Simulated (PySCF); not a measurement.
# Geometry relaxation of CH₇BSi₂

- system: CH₇BSi₂
- method: PBE0-D3(BJ)/def2-SVP geometry optimisation, gas phase (PySCF 2.14.0)

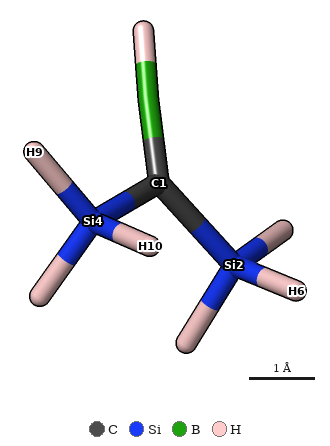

The input geometry (stick view, seen at a tilt; atoms are numbered from 1 in the order of the input). Bond lengths as drawn: B–C 1.40 Å, B–H 1.16 Å, C–Si 1.85 to 1.86 Å and H–Si 1.46 to 1.50 Å.

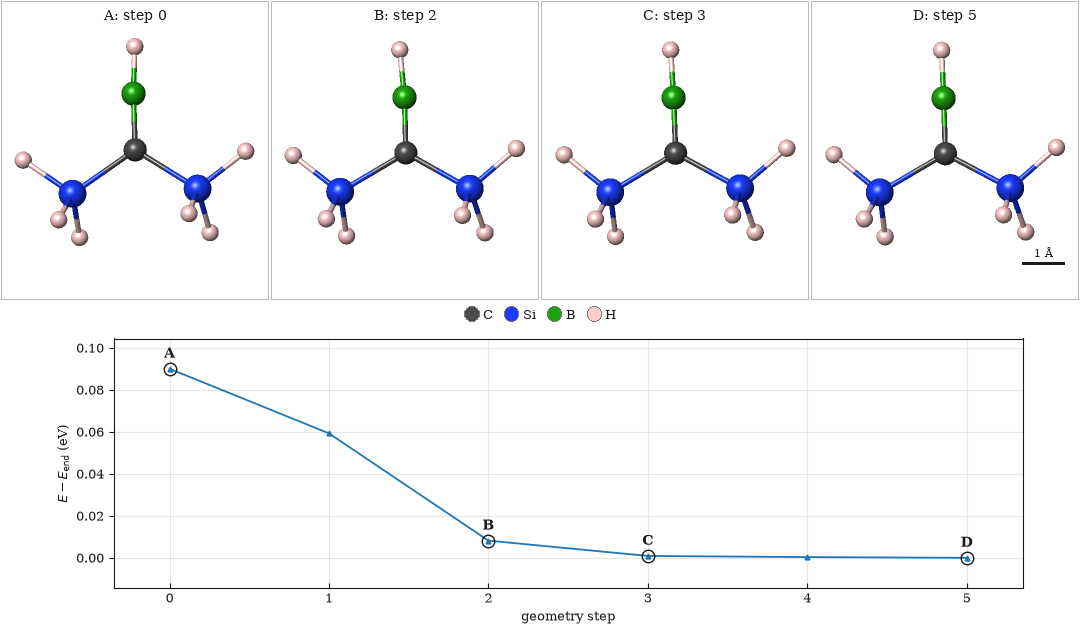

Frames of the relaxation (ball-and-stick view, seen at a tilt) above the curves, on which the letters mark them (steps are counted from 0).

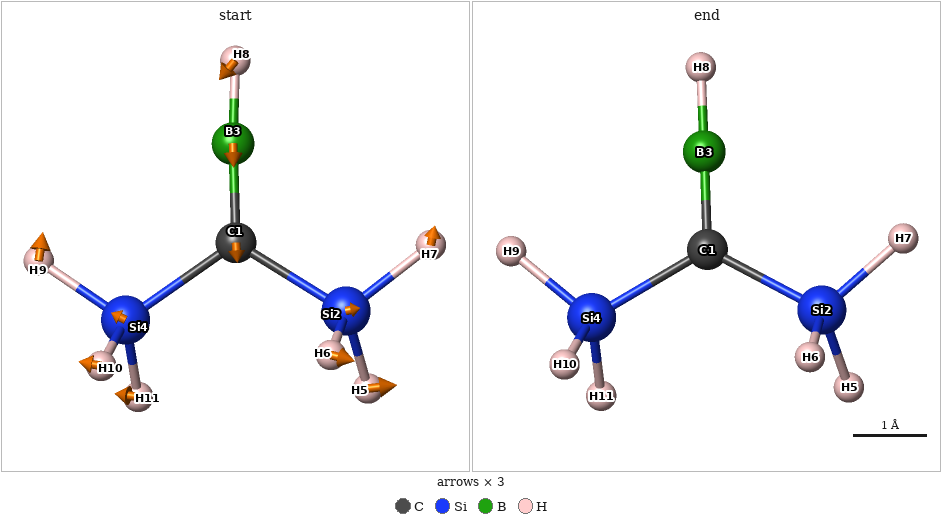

Before (left) and after (right) the relaxation, at one scale (ball-and-stick view, seen at a tilt). The orange arrows give the displacements, magnified 3 times. The energy falls by 0.090 eV in 5 geometry steps. The largest force component goes from 1.8 to 0.016 eV/Å. The largest moves after the best rigid fit, 0.14 Å, are those of H5 and H9. Largest moves by element: H 0.14 Å, B 0.11 Å, C 0.09 Å, Si 0.08 Å. Among the contacts that change: Si2–H6 1.461 → 1.496 Å, B3–H8 1.160 → 1.189 Å, C1–B3 1.395 → 1.376 Å, Si2–H5 1.478 → 1.496 Å. Among the angles that change: Si2–C1–Si4 113.7° → 121.9°, B3–C1–Si4 121.1° → 116.6°, Si2–C1–B3 125.1° → 121.5°. (Atoms are counted from 1 in the order of the input.)

The input and output of the run follow.

## Input file
```
{"job": {"xc": "PBE0", "basis": "def2-SVP", "d3": "d3bj", "grid": 1, "kind": "geom", "shake": 0.01}, "charge": 0, "multiplicity": 1}
C      0.066970     0.484867     0.206663
Si     1.522572    -0.594458    -0.186376
B      0.144080     1.786288     0.703303
Si    -1.577377    -0.304915    -0.175927
H      1.526833    -0.967594    -1.616150
H      1.466838    -1.814107     0.616128
H      2.789472     0.112311     0.118990
H      0.276454     2.857151     1.130015
H     -2.716594     0.608982     0.173015
H     -1.763708    -1.537996     0.628856
H     -1.702853    -0.659029    -1.588218
```

The first line tells a small driver script what to run in PySCF; the rest is the geometry in Å.

Launched with:
```bash
OMP_NUM_THREADS=1 python <driver script> task.json out
```

## Output
```
step   0  E = -645.52999750  max force = 0.035568
step   1  E = -645.53112892  max force = 0.010040
step   2  E = -645.53300588  max force = 0.004833
step   3  E = -645.53327386  max force = 0.001484
step   4  E = -645.53329386  max force = 0.000730
step   5  E = -645.53330686  max force = 0.000316
optimisation converged
```

## Trajectory as extended XYZ (Å, eV, eV/Å), 6 frames, from step=0 to step=5
```
11
Properties=species:S:1:pos:R:3:forces:R:3 step=0 energy=-17565.76595
C     0.0670    0.4849    0.2067   -0.2648   0.7488   0.1419
Si    1.5226   -0.5945   -0.1864    0.1246   0.7262   0.0692
B     0.1441    1.7863    0.7033    0.1180  -1.8290  -0.6680
Si   -1.5774   -0.3049   -0.1759   -0.2620   0.6078   0.7433
H     1.5268   -0.9676   -1.6161   -0.0405  -0.1076  -0.3258
H     1.4668   -1.8141    0.6161   -0.0391  -0.5909   0.3254
H     2.7895    0.1123    0.1190    0.2323   0.0821   0.0271
H     0.2764    2.8571    1.1300   -0.0456   0.7579   0.2847
H    -2.7166    0.6090    0.1730    0.0817  -0.0103  -0.0467
H    -1.7637   -1.5380    0.6289    0.0520  -0.2287   0.0916
H    -1.7028   -0.6590   -1.5882    0.0434  -0.1564  -0.6428
11
Properties=species:S:1:pos:R:3:forces:R:3 step=1 energy=-17565.79674
C     0.1770    0.4086    0.1387    0.0928   0.1144   0.1502
Si    1.3754   -0.9304   -0.3185    0.1649   0.0716  -0.0393
B     0.6072    1.6398    0.5794   -0.5163   0.1808   0.1019
Si   -1.6616    0.1129    0.0393    0.3128  -0.4780  -0.2893
H     1.2268   -1.3262   -1.7556   -0.0163   0.0226   0.0320
H     1.1851   -2.1629    0.5087   -0.0506   0.0388   0.0200
H     2.7699   -0.4243   -0.1021   -0.0341  -0.0789  -0.0369
H     0.8104    2.7431    0.9860    0.2395  -0.1377  -0.0717
H    -2.5391    1.2367    0.4637    0.0944   0.1591   0.0672
H    -1.9720   -1.0991    0.8639   -0.1073   0.0729   0.0098
H    -1.9475   -0.2260   -1.3927   -0.1797   0.0345   0.0561
11
Properties=species:S:1:pos:R:3:forces:R:3 step=2 energy=-17565.84781
C     0.1760    0.4036    0.1405    0.0366  -0.0349   0.0232
Si    1.3935   -0.9186   -0.3166    0.0868   0.0402  -0.0001
B     0.5682    1.6444    0.5871   -0.2485   0.0500   0.0298
Si   -1.6530    0.0803    0.0211    0.0749  -0.0742  -0.0713
H     1.2402   -1.3123   -1.7517   -0.0109   0.0086  -0.0034
H     1.1865   -2.1458    0.5131   -0.0212   0.0057   0.0124
H     2.7903   -0.4293   -0.1022    0.0012  -0.0244  -0.0143
H     0.8214    2.7362    0.9846    0.1157  -0.0362  -0.0199
H    -2.4644    1.2509    0.4680    0.0206   0.0506   0.0185
H    -2.0142   -1.1020    0.8649   -0.0213   0.0146  -0.0057
H    -2.0127   -0.2351   -1.3980   -0.0339   0.0000   0.0310
11
Properties=species:S:1:pos:R:3:forces:R:3 step=3 energy=-17565.85510
C     0.1692    0.3967    0.1420    0.0223  -0.0763  -0.0212
Si    1.4045   -0.9107   -0.3144    0.0111   0.0148   0.0035
B     0.5450    1.6412    0.5901   -0.0413   0.0214   0.0090
Si   -1.6558    0.0687    0.0146   -0.0127   0.0499   0.0186
H     1.2482   -1.3014   -1.7502    0.0001   0.0025  -0.0024
H     1.1928   -2.1373    0.5155    0.0017   0.0000   0.0014
H     2.8018   -0.4247   -0.1020   -0.0014   0.0032  -0.0006
H     0.8421    2.7234    0.9806    0.0227   0.0016   0.0005
H    -2.4396    1.2602    0.4662   -0.0022  -0.0069  -0.0058
H    -2.0370   -1.1009    0.8657   -0.0027  -0.0041   0.0005
H    -2.0394   -0.2429   -1.3972    0.0025  -0.0062  -0.0035
11
Properties=species:S:1:pos:R:3:forces:R:3 step=4 energy=-17565.85565
C     0.1656    0.3914    0.1425   -0.0003  -0.0376  -0.0079
Si    1.4076   -0.9091   -0.3140   -0.0003   0.0068  -0.0015
B     0.5427    1.6362    0.5901   -0.0064   0.0021   0.0018
Si   -1.6606    0.0688    0.0151   -0.0049   0.0295   0.0113
H     1.2536   -1.2984   -1.7505    0.0019   0.0001  -0.0006
H     1.2016   -2.1373    0.5151    0.0041  -0.0004  -0.0004
H     2.8022   -0.4159   -0.1010    0.0004   0.0044   0.0012
H     0.8525    2.7157    0.9787    0.0032   0.0018   0.0011
H    -2.4408    1.2638    0.4630   -0.0013  -0.0031  -0.0037
H    -2.0476   -1.0977    0.8680   -0.0002  -0.0003   0.0013
H    -2.0451   -0.2453   -1.3961    0.0039  -0.0034  -0.0025
11
Properties=species:S:1:pos:R:3:forces:R:3 step=5 energy=-17565.85600
C     0.1603    0.3835    0.1432   -0.0139  -0.0042   0.0041
Si    1.4110   -0.9079   -0.3142   -0.0033   0.0019  -0.0053
B     0.5417    1.6276    0.5898    0.0163  -0.0035   0.0005
Si   -1.6673    0.0702    0.0164    0.0026   0.0009  -0.0030
H     1.2620   -1.2957   -1.7516    0.0014  -0.0012   0.0008
H     1.2159   -2.1390    0.5132    0.0029  -0.0004  -0.0006
H     2.8009   -0.4022   -0.0994    0.0011   0.0017   0.0011
H     0.8626    2.7046    0.9768   -0.0087   0.0005   0.0007
H    -2.4424    1.2707    0.4576    0.0008   0.0020  -0.0008
H    -2.0621   -1.0910    0.8732   -0.0004   0.0029   0.0021
H    -2.0509   -0.2485   -1.3942    0.0011  -0.0006   0.0004
```

## Key numbers

| quantity | value |
| --- | --- |
| outcome | converged |
| total energy | −645.533307 hartree |
| dipole moment | 1.38 D |
| point group | Cs |
| hardware | 1 CPU thread, shared host |
| wall time | 36 s |
| peak memory | 0.42 GiB |

Hardware used: one thread of Intel Xeon at 2.7 GHz. The machine was shared with other jobs.
